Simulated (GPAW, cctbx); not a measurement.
# BaTe: does the functional change the density? PBE, LDA, RPBE and r²SCAN

BaTe, cubic, space group Fm3̄m (No. 225), with a = 7.076 Å. The same cell was run with PBE, LDA, RPBE and r²SCAN in GPAW, and the bars show how far three structure factors of the conventional cell lie from those by PBE. The geometry is the one relaxed with PBE. Core electrons are frozen as in free atoms, for r²SCAN as in those by PBE.

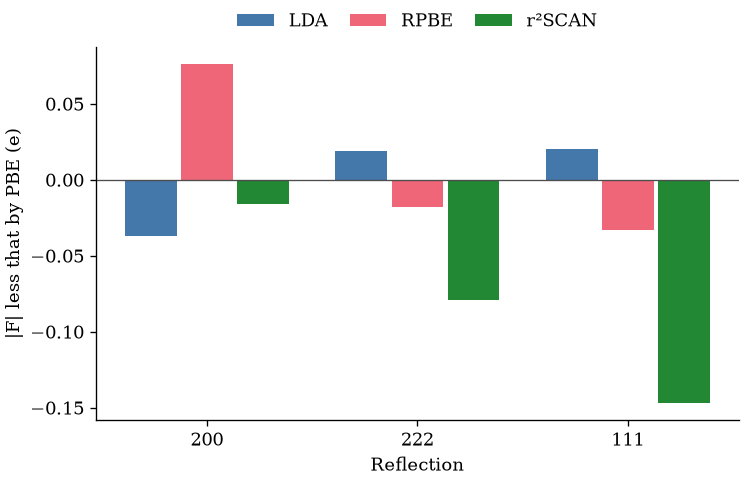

| functional | F(200) (e) | F(222) (e) | F(111) (e) |
| --- | --- | --- | --- |
| PBE | 376.589 | 322.575 | 11.288 |
| LDA | 376.552 | 322.594 | 11.308 |
| RPBE | 376.665 | 322.557 | 11.255 |
| r²SCAN | 376.573 | 322.496 | 11.141 |

The largest difference is −0.147 e, by r²SCAN on 111. For comparison, bonding itself changes |F| of 111 by −0.551 e with PBE, so the functional matters on that scale.

Values given without a source come from calculations.

Run times and hardware (BaTe), on shared hosts:

| program | run | level | atoms | k-mesh | cutoff | hardware | runs | wall time |
| --- | --- | --- | --- | --- | --- | --- | --- | --- |
| GPAW | SCF and density | PBE | 2 | 6×6×6 | 450 eV | 4 MPI ranks of Arm Neoverse V2 | 1 | 4.2 s |
| cctbx | structure factors | – | – | – | – | 1 thread of Arm Neoverse V2 | 4 | 0.22 to 0.25 s each |
| GPAW | SCF and density | LDA | 2 | 6×6×6 | 450 eV | 4 MPI ranks of Arm Neoverse V2 | 1 | 3.7 s |
| GPAW | SCF and density | RPBE | 2 | 6×6×6 | 450 eV | 4 MPI ranks of Arm Neoverse V2 | 1 | 4.2 s |
| GPAW | SCF and density | r2SCAN | 2 | 6×6×6 | 450 eV | 4 MPI ranks of Arm Neoverse V2 | 1 | 6.8 s |

Each time is that of one step. Some steps read the files of earlier runs, which need not all be listed here.
